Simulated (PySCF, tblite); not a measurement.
# CClNSi: diradical character

What do calculations give for the diradical character of CClNSi (`N#C[Si]Cl`)?

Computed with tblite 0.8.0 and PySCF 2.14.0 and routines of our own; the level stands in each step. Atoms count from 0.

## 1. The starting structure

4 atoms, charge 0, high-spin multiplicity 3; geometry from: distance geometry.

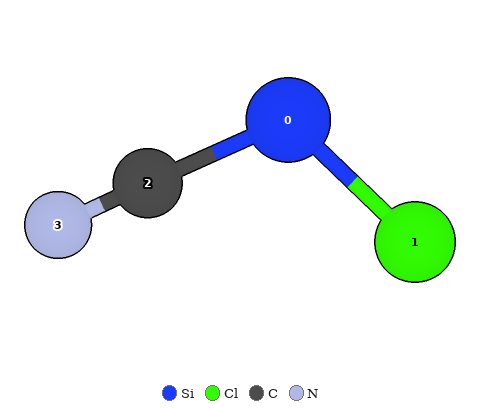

The starting geometry (silicon blue, chlorine green, carbon dark grey, nitrogen light blue).

## 2. Relaxing the molecule with GFN2-xTB, multiplicity 3

Job settings and geometry (Å):

```
{"job": {"kind": "relax", "method": "GFN2-xTB"}, "charge": 0, "multiplicity": 3}
Si     0.720200     0.866300    -0.003500
Cl     2.227000    -0.576200     0.001900
C     -0.943900     0.106300     0.003800
N     -2.003200    -0.396400    -0.002200
```

On the command line:

```
$ OMP_NUM_THREADS=1 python exch_run.py task.json out
```

The driver reads the jobs from task.json and runs them one after another.

The log of the run:

```text
step      E/eV     max force
  0    -305.11268    2.453
  1    -305.03406    5.740
  2    -305.14659    0.409
  3    -305.14982    0.283
  4    -305.15322    0.240
  5    -305.15425    0.220
  6    -305.15715    0.237
  7    -305.15987    0.266
  8    -305.16415    0.295
  9    -305.16690    0.243
 10    -305.16867    0.177
 11    -305.17006    0.178
 12    -305.17220    0.188
 13    -305.17514    0.228
 14    -305.17714    0.158
 15    -305.17805    0.031
 16    -305.17817    0.028
 17    -305.17818    0.021
 18    -305.17820    0.020
 19    -305.17824    0.021
 20    -305.17825    0.013
```

Relaxation path: (the energy doesn't fall at every step)

| step | energy from step 0 (eV) | largest force (eV/Å) |
| --- | --- | --- |
| 0 | 0.0000 | 2.4529 |
| 1 | 0.0786 | 5.7398 |
| 2 | -0.0339 | 0.4091 |
| 3 | -0.0371 | 0.2827 |
| 4 | -0.0405 | 0.2400 |
| 5 | -0.0416 | 0.2202 |
| 6 | -0.0445 | 0.2372 |
| 7 | -0.0472 | 0.2663 |
| 8 | -0.0515 | 0.2947 |
| 9 | -0.0542 | 0.2427 |
| 10 | -0.0560 | 0.1773 |
| 11 | -0.0574 | 0.1784 |
| 12 | -0.0595 | 0.1882 |
| 13 | -0.0625 | 0.2277 |
| 14 | -0.0645 | 0.1580 |
| 15 | -0.0654 | 0.0314 |
| 16 | -0.0655 | 0.0280 |
| 17 | -0.0655 | 0.0212 |
| 18 | -0.0655 | 0.0201 |
| 19 | -0.0656 | 0.0212 |
| 20 | -0.0656 | 0.0134 |

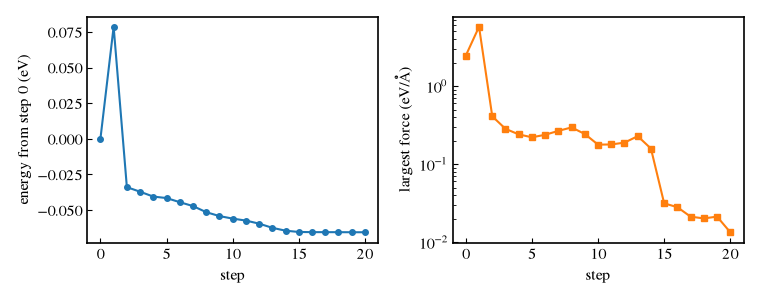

Energy and largest force along the relaxation.

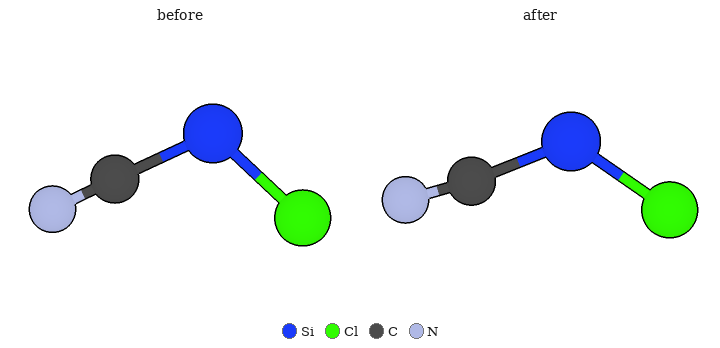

The geometry before (left) and after (right).

Close pairs (by a distance rule), those that changed most:

| bond | before (Å) | after (Å) | change (Å) |
| --- | --- | --- | --- |
| Si0–Cl1 | 2.086 | 2.030 | -0.056 |
| Si0–C2 | 1.829 | 1.815 | -0.015 |
| C2–N3 | 1.173 | 1.160 | -0.012 |

The end geometry stands in the next job.

## 3. Relaxing the molecule at PBE0-D3(BJ)/def2-SVP, multiplicity 3

Job settings and geometry (Å):

```
{"job": {"kind": "geom", "xc": "PBE0", "basis": "def2-SVP", "d3": "d3bj", "grid": 1, "mult": 3}, "charge": 0, "multiplicity": 3}
Si     0.715740     0.702443    -0.001540
Cl     2.372576    -0.469759    -0.021879
C     -0.974665     0.042591    -0.010024
N     -2.093084    -0.265730    -0.012266
```

The log of the run:

```text
step   0  E = -841.79450260  max force = 0.020708
step   1  E = -841.79515994  max force = 0.003860
step   2  E = -841.79531724  max force = 0.003785
step   3  E = -841.79532657  max force = 0.002204
step   4  E = -841.79532157  max force = 0.001345
step   5  E = -841.79532235  max force = 0.001591
step   6  E = -841.79533052  max force = 0.000698
step   7  E = -841.79532980  max force = 0.000529
step   8  E = -841.79533151  max force = 0.000492
step   9  E = -841.79533665  max force = 0.000183
optimisation converged
```

Run time: 17 s. Hardware: 1 thread of Arm Neoverse V1, shared host; peak memory 0.27 GiB.

Step by step:

| step | energy from step 0 (eV) | largest force component (eV/Å) |
| --- | --- | --- |
| 0 | 0.0000 | 1.0648 |
| 1 | -0.0179 | 0.1985 |
| 2 | -0.0222 | 0.1946 |
| 3 | -0.0224 | 0.1133 |
| 4 | -0.0223 | 0.0692 |
| 5 | -0.0223 | 0.0818 |
| 6 | -0.0225 | 0.0359 |
| 7 | -0.0225 | 0.0272 |
| 8 | -0.0226 | 0.0253 |
| 9 | -0.0227 | 0.0094 |

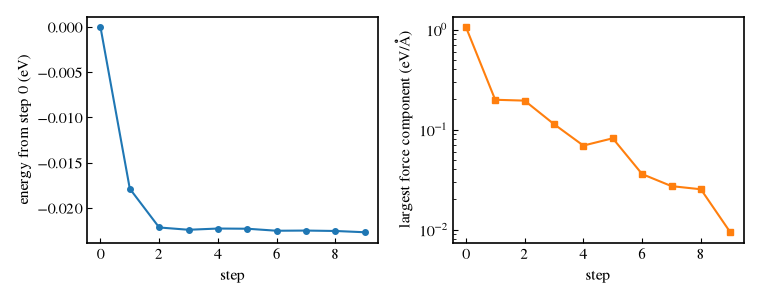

Energy and force, step by step.

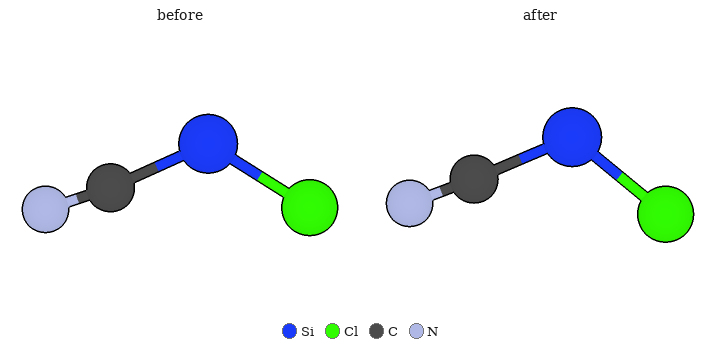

Before and after, at one scale.

Distances of close pairs at the start and the end, largest changes first:

| bond | before (Å) | after (Å) | change (Å) |
| --- | --- | --- | --- |
| Si0–Cl1 | 2.030 | 2.049 | +0.019 |
| Si0–C2 | 1.815 | 1.807 | -0.007 |
| C2–N3 | 1.160 | 1.167 | +0.007 |

The next job starts from the end point, and lists it.

| at the end point | value |
| --- | --- |
| point group (found at 0.08 Å tolerance) | Cs |
| dipole moment (D) | n/a |
| ⟨S²⟩ | 2.008 |

## 4. Optimising the geometry at PBE0-D3(BJ)/def2-SVP, multiplicity 1 (broken symmetry allowed)

Job settings and geometry (Å):

```
{"job": {"kind": "geom", "xc": "PBE0", "basis": "def2-SVP", "d3": "d3bj", "grid": 1, "mult": 1, "from_first": true, "bs": true}, "charge": 0, "multiplicity": 1}
Si     0.754353     0.749443     0.000054
Cl     2.262515    -0.637193    -0.014488
C     -0.942292     0.126362    -0.011966
N     -2.054010    -0.229067    -0.019309
```

The log of the run:

```text
step   0  E = -841.83359922  max force = 0.055320
step   1  E = -841.84606347  max force = 0.029081
step   2  E = -841.85067347  max force = 0.003713
step   3  E = -841.85079064  max force = 0.001532
step   4  E = -841.85079594  max force = 0.000360
optimisation converged
```

Run time: 9.7 s. Hardware: 1 thread of Arm Neoverse V1, shared host; peak memory 0.28 GiB.

Along the way:

| step | energy from step 0 (eV) | largest force component (eV/Å) |
| --- | --- | --- |
| 0 | 0.0000 | 2.8447 |
| 1 | -0.3392 | 1.4954 |
| 2 | -0.4646 | 0.1909 |
| 3 | -0.4678 | 0.0788 |
| 4 | -0.4679 | 0.0185 |

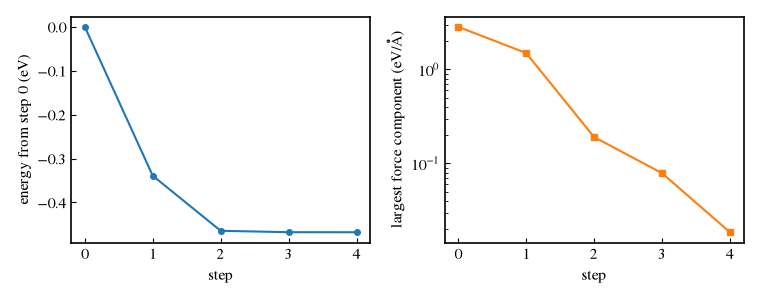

Energy and largest force along the relaxation.

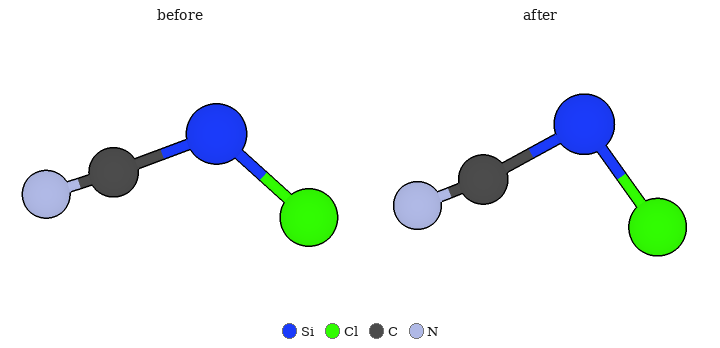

Before and after, at one scale.

Distances of close pairs at the start and the end, largest changes first:

| bond | before (Å) | after (Å) | change (Å) |
| --- | --- | --- | --- |
| Si0–C2 | 1.807 | 1.898 | +0.090 |
| Si0–Cl1 | 2.049 | 2.080 | +0.031 |
| C2–N3 | 1.167 | 1.163 | -0.004 |

The end geometry:

```
Si    0.8132    0.9848    0.0031
Cl    2.0050   -0.7200   -0.0178
C    -0.8567    0.0831   -0.0119
N    -1.9410   -0.3384   -0.0192
```

| at the end point | value |
| --- | --- |
| point group (found at 0.08 Å tolerance) | Cs |
| dipole moment (D) | n/a |
| ⟨S²⟩ | 0.000 |

## 5. Diradical character: CASSCF and SC-NEVPT2/def2-SVP (2,2), geometry of multiplicity 3

Job settings and geometry (Å):

```
{"job": {"kind": "cas", "basis": "def2-SVP", "active": "magnetic"}, "charge": 0, "high_spin_multiplicity": 3}
Si     0.754353     0.749443     0.000054
Cl     2.262515    -0.637193    -0.014488
C     -0.942292     0.126362    -0.011966
N     -2.054010    -0.229067    -0.019309
```

With the program's defaults for keys left out, this is: CASSCF and SC-NEVPT2/def2-SVP spin states, gas phase.

The log of the run:

```text
start orbitals: natural orbitals of the high-spin HF determinant (converged)
active space: 2 electrons in 2 orbitals, 21 closed; orbitals optimised for multiplicities 3 1
macro   0  E = -840.4051566518  dE =  0.000e+00  |g| = 1.733e-01
macro   1  E = -840.4121748018  dE = -7.018e-03  |g| = 6.770e-02
macro   2  E = -840.4133634546  dE = -1.189e-03  |g| = 5.766e-02
macro   3  E = -840.4136495980  dE = -2.861e-04  |g| = 2.182e-02
macro   4  E = -840.4137047384  dE = -5.514e-05  |g| = 5.959e-03
macro   5  E = -840.4137114683  dE = -6.730e-06  |g| = 1.509e-03
macro   6  E = -840.4137120084  dE = -5.402e-07  |g| = 5.669e-04
macro   7  E = -840.4137120711  dE = -6.267e-08  |g| = 1.746e-04
CASSCF converged, mean energy = -840.4137120711
2S+1 = 3  root 0  E(CAS) = -840.39424398  E(NEVPT2) = -840.85860159  occupations 1.000 1.000
2S+1 = 1  root 0  E(CAS) = -840.43318016  E(NEVPT2) = -840.90514628  occupations 1.888 0.112
2S+1 = 1  root 1  E(CAS) = -840.26822209  E(NEVPT2) = -840.79459807  occupations 1.000 1.000
2S+1 = 1  root 2  E(CAS) = -840.15856234  E(NEVPT2) = -840.67945326  occupations 1.888 0.112
D(spin-spin) = -0.2342 cm-1, E/D = 0.160
D(spin-orbit) = -0.1411 cm-1, D(total) = -0.1636 cm-1, E/D = 0.257
```

Wall time 1.2 s (1 thread of Arm Neoverse V1, shared host); peak memory 0.28 GiB.

In short:

| quantity | value |
| --- | --- |
| low less high spin (NEVPT2) | -29.2 kcal/mol |
| diradical index y0 | 0.11 |
| zero-field D | -0.164 cm⁻¹ |

Mulliken spin populations of the high-spin state:

| atom | value (e) |
| --- | --- |
| Si0 | 1.83 |
| Cl1 | 0.11 |
| C2 | 0.01 |
| N3 | 0.06 |

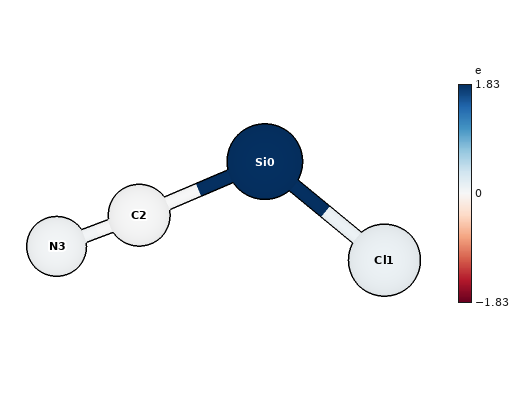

Mulliken spin populations of the high-spin state, as colours on the atoms.

## 6. Diradical character: CASSCF and SC-NEVPT2/def2-SVP (6,6), geometry of multiplicity 3

Job settings and geometry (Å):

```
{"job": {"kind": "cas", "basis": "def2-SVP", "active": "natural", "max": 8}, "charge": 0, "high_spin_multiplicity": 3}
Si     0.754353     0.749443     0.000054
Cl     2.262515    -0.637193    -0.014488
C     -0.942292     0.126362    -0.011966
N     -2.054010    -0.229067    -0.019309
```

Level: CASSCF and SC-NEVPT2/def2-SVP spin states, gas phase.

The log of the run:

```text
start orbitals: natural orbitals of the high-spin HF determinant (converged)
active space: 6 electrons in 6 orbitals, 19 closed; orbitals optimised for multiplicities 3 1
macro   0  E = -840.4886136243  dE =  0.000e+00  |g| = 1.840e-01
macro   1  E = -840.4972653792  dE = -8.652e-03  |g| = 5.252e-02
macro   2  E = -840.4982575029  dE = -9.921e-04  |g| = 1.548e-02
macro   3  E = -840.4983226787  dE = -6.518e-05  |g| = 6.016e-03
macro   4  E = -840.4983460392  dE = -2.336e-05  |g| = 2.867e-03
macro   5  E = -840.4983525965  dE = -6.557e-06  |g| = 2.369e-03
macro   6  E = -840.4983566327  dE = -4.036e-06  |g| = 1.439e-03
macro   7  E = -840.4983575953  dE = -9.626e-07  |g| = 8.218e-04
macro   8  E = -840.4983578532  dE = -2.579e-07  |g| = 3.713e-04
macro   9  E = -840.4983578906  dE = -3.735e-08  |g| = 1.434e-04
CASSCF converged, mean energy = -840.4983578906
2S+1 = 3  root 0  E(CAS) = -840.47831206  E(NEVPT2) = -840.84975303  occupations 1.933 1.930 1.002 1.001 0.069 0.065
2S+1 = 3  root 1  E(CAS) = -840.28093766  E(NEVPT2) = -840.69873269  occupations 1.927 1.800 1.120 0.883 0.204 0.066
2S+1 = 1  root 0  E(CAS) = -840.51840372  E(NEVPT2) = -840.89569799  occupations 1.932 1.928 1.889 0.118 0.070 0.062
2S+1 = 1  root 1  E(CAS) = -840.36010914  E(NEVPT2) = -840.78830325  occupations 1.930 1.929 1.002 1.002 0.068 0.068
2S+1 = 1  root 2  E(CAS) = -840.25107654  E(NEVPT2) = -840.66822015  occupations 1.600 1.498 1.314 1.195 0.209 0.184
D(spin-spin) = -0.2337 cm-1, E/D = 0.152
D(spin-orbit) = -0.4783 cm-1, D(total) = -0.3142 cm-1, E/D = 0.322
```

It took 1.2 s on 1 thread of Arm Neoverse V1, shared host; peak memory 0.28 GiB.

Key values:

| quantity | value |
| --- | --- |
| low less high spin (NEVPT2) | -28.8 kcal/mol |
| diradical index y0 | 0.12 |
| zero-field D | -0.314 cm⁻¹ |

## 7. Diradical character: CASSCF and SC-NEVPT2/def2-SVP (4,4), geometry of multiplicity 3

Job settings and geometry (Å):

```
{"job": {"kind": "cas", "basis": "def2-SVP", "active": "natural", "max": 4, "thr": 0.006, "orbitals": "high"}, "charge": 0, "high_spin_multiplicity": 3}
Si     0.754353     0.749443     0.000054
Cl     2.262515    -0.637193    -0.014488
C     -0.942292     0.126362    -0.011966
N     -2.054010    -0.229067    -0.019309
```

Level: CASSCF and SC-NEVPT2/def2-SVP spin states, gas phase.

The log of the run:

```text
start orbitals: natural orbitals of the high-spin HF determinant (converged)
active space: 4 electrons in 4 orbitals, 20 closed; orbitals optimised for multiplicities 3
macro   0  E = -840.4248178833  dE =  0.000e+00  |g| = 7.026e-02
macro   1  E = -840.4266786146  dE = -1.861e-03  |g| = 2.560e-02
macro   2  E = -840.4269233049  dE = -2.447e-04  |g| = 5.881e-03
macro   3  E = -840.4269301063  dE = -6.801e-06  |g| = 1.963e-03
macro   4  E = -840.4269311905  dE = -1.084e-06  |g| = 5.470e-04
macro   5  E = -840.4269312619  dE = -7.137e-08  |g| = 2.599e-04
CASSCF converged, mean energy = -840.4269312619
2S+1 = 3  root 0  E(CAS) = -840.42693126  E(NEVPT2) = -840.85986786  occupations 1.934 1.002 1.000 0.064
2S+1 = 3  root 1  E(CAS) = -840.22606888  E(NEVPT2) = -840.68584379  occupations 1.942 1.010 1.000 0.047
2S+1 = 1  root 0  E(CAS) = -840.45095724  E(NEVPT2) = -840.89938329  occupations 1.927 1.899 0.114 0.060
2S+1 = 1  root 1  E(CAS) = -840.32463627  E(NEVPT2) = -840.80011703  occupations 1.928 1.002 1.000 0.070
2S+1 = 1  root 2  E(CAS) = -840.20414683  E(NEVPT2) = -840.64202191  occupations 1.487 1.112 1.000 0.401
D(spin-spin) = -0.2131 cm-1, E/D = 0.213
D(spin-orbit) = -0.5955 cm-1, D(total) = -0.4288 cm-1, E/D = 0.202
```

Wall time 0.6 s (1 thread of Arm Neoverse V1, shared host); peak memory 0.28 GiB.

J and the spin gap of this run are not to be taken as properties: the orbitals were optimised for multiplicity 3 alone, so the other state lies too high.

## 8. Diradical character: HF/def2-SVP, geometry of multiplicity 3

Job settings and geometry (Å):

```
{"job": {"kind": "bs", "xc": "HF", "basis": "def2-SVP", "rks": true, "grid": 1}, "charge": 0, "high_spin_multiplicity": 3}
Si     0.754353     0.749443     0.000054
Cl     2.262515    -0.637193    -0.014488
C     -0.942292     0.126362    -0.011966
N     -2.054010    -0.229067    -0.019309
```

With the program's defaults for keys left out, this is: HF/def2-SVP high-spin, broken-symmetry and restricted single points, gas phase.

The log of the run:

```text
high-spin state, multiplicity 3
final grid: 45872 points
cycle   1  E = -840.2705633690  dE =  4.368e-01  |g| = 3.720e-01  |ddm| = 1.821e+00
cycle   2  E = -840.3373072326  dE = -6.674e-02  |g| = 3.290e-01  |ddm| = 6.708e-01
cycle   3  E = -840.3915240250  dE = -5.422e-02  |g| = 6.616e-02  |ddm| = 2.882e-01
cycle   4  E = -840.3991338960  dE = -7.610e-03  |g| = 3.177e-02  |ddm| = 1.497e-01
cycle   5  E = -840.4011895928  dE = -2.056e-03  |g| = 1.401e-02  |ddm| = 8.424e-02
cycle   6  E = -840.4017156991  dE = -5.261e-04  |g| = 8.897e-03  |ddm| = 3.671e-02
cycle   7  E = -840.4020007985  dE = -2.851e-04  |g| = 7.051e-03  |ddm| = 2.503e-02
cycle   8  E = -840.4022302939  dE = -2.295e-04  |g| = 6.385e-03  |ddm| = 2.031e-02
cycle   9  E = -840.4026184448  dE = -3.882e-04  |g| = 5.358e-03  |ddm| = 3.886e-02
cycle  10  E = -840.4030798826  dE = -4.614e-04  |g| = 3.683e-03  |ddm| = 6.423e-02
cycle  11  E = -840.4032125110  dE = -1.326e-04  |g| = 2.694e-03  |ddm| = 2.631e-02
cycle  12  E = -840.4033006387  dE = -8.813e-05  |g| = 1.662e-03  |ddm| = 2.812e-02
cycle  13  E = -840.4033249731  dE = -2.433e-05  |g| = 9.860e-04  |ddm| = 1.309e-02
cycle  14  E = -840.4033308802  dE = -5.907e-06  |g| = 5.554e-04  |ddm| = 7.452e-03
cycle  15  E = -840.4033319049  dE = -1.025e-06  |g| = 2.593e-04  |ddm| = 2.038e-03
cycle  16  E = -840.4033322190  dE = -3.141e-07  |g| = 1.274e-04  |ddm| = 1.889e-03
cycle  17  E = -840.4033322549  dE = -3.584e-08  |g| = 5.902e-05  |ddm| = 6.988e-04
cycle  18  E = -840.4033322713  dE = -1.639e-08  |g| = 2.653e-05  |ddm| = 3.540e-04
cycle  19  E = -840.4033322736  dE = -2.303e-09  |g| = 1.069e-05  |ddm| = 9.731e-05
converged SCF energy = -840.4033322736

broken-symmetry state, M_S = 0, start: spins of the second site flipped
final grid: 23032 points
cycle   1  E = -840.4063190513  dE = -3.625e-02  |g| = 5.926e-02  |ddm| = 3.498e-01
cycle   2  E = -840.4169846362  dE = -1.067e-02  |g| = 3.412e-02  |ddm| = 1.844e-01
cycle   3  E = -840.4227817148  dE = -5.797e-03  |g| = 1.858e-02  |ddm| = 1.880e-01
cycle   4  E = -840.4238980868  dE = -1.116e-03  |g| = 1.282e-02  |ddm| = 6.248e-02
cycle   5  E = -840.4247183223  dE = -8.202e-04  |g| = 7.332e-03  |ddm| = 7.080e-02
cycle   6  E = -840.4250530789  dE = -3.348e-04  |g| = 2.725e-03  |ddm| = 6.153e-02
cycle   7  E = -840.4250990200  dE = -4.594e-05  |g| = 9.490e-04  |ddm| = 2.515e-02
cycle   8  E = -840.4251026931  dE = -3.673e-06  |g| = 3.851e-04  |ddm| = 7.085e-03
cycle   9  E = -840.4251030954  dE = -4.023e-07  |g| = 2.247e-04  |ddm| = 1.092e-03
cycle  10  E = -840.4251032903  dE = -1.949e-07  |g| = 1.554e-04  |ddm| = 6.756e-04
cycle  11  E = -840.4251034131  dE = -1.228e-07  |g| = 1.116e-04  |ddm| = 5.925e-04
cycle  12  E = -840.4251034993  dE = -8.620e-08  |g| = 7.476e-05  |ddm| = 6.363e-04
cycle  13  E = -840.4251035424  dE = -4.309e-08  |g| = 4.390e-05  |ddm| = 5.113e-04
cycle  14  E = -840.4251035551  dE = -1.270e-08  |g| = 2.718e-05  |ddm| = 2.726e-04
cycle  15  E = -840.4251035575  dE = -2.406e-09  |g| = 1.522e-05  |ddm| = 9.952e-05
converged SCF energy = -840.4251035575

<S^2> high spin = 2.1523, broken symmetry = 0.4437
E(HS) - E(BS) = 4778.24 cm-1
J_noodleman = -4778.24 cm-1
J_unprojected = -2389.12 cm-1
J_yamaguchi = -2796.69 cm-1

restricted closed-shell singlet
final grid: 23032 points
cycle   1  E = -840.4187929815  dE = -1.391e-02  |g| = 6.551e-02  |ddm| = 4.001e-01
cycle   2  E = -840.4197058629  dE = -9.129e-04  |g| = 5.085e-02  |ddm| = 1.015e-01
cycle   3  E = -840.4203330239  dE = -6.272e-04  |g| = 1.152e-02  |ddm| = 3.967e-02
cycle   4  E = -840.4204173827  dE = -8.436e-05  |g| = 4.204e-03  |ddm| = 1.910e-02
cycle   5  E = -840.4204376171  dE = -2.023e-05  |g| = 1.751e-03  |ddm| = 1.071e-02
cycle   6  E = -840.4204427357  dE = -5.119e-06  |g| = 7.608e-04  |ddm| = 5.547e-03
cycle   7  E = -840.4204439224  dE = -1.187e-06  |g| = 3.532e-04  |ddm| = 2.359e-03
cycle   8  E = -840.4204441934  dE = -2.710e-07  |g| = 9.819e-05  |ddm| = 1.479e-03
cycle   9  E = -840.4204442080  dE = -1.466e-08  |g| = 2.684e-05  |ddm| = 3.898e-04
cycle  10  E = -840.4204442086  dE = -6.155e-10  |g| = 9.564e-06  |ddm| = 8.272e-05
converged SCF energy = -840.4204442086
```

It took 0.7 s on 1 thread of Arm Neoverse V1, shared host; peak memory 0.28 GiB.

The high-spin determinant is itself spin-contaminated (⟨S²⟩ 2.15 against 2.00), which the projection doesn't allow for.

J and the spin gap of this run are not to be taken as properties: the broken-symmetry state has ⟨S²⟩ 0.44 where antiparallel sites give about 1.0, so the electrons meant to stay apart are largely paired.

From this job:

| quantity | value |
| --- | --- |
| closed shell less high spin | -10.7 kcal/mol |

(Part 1 of 4 ends here.)
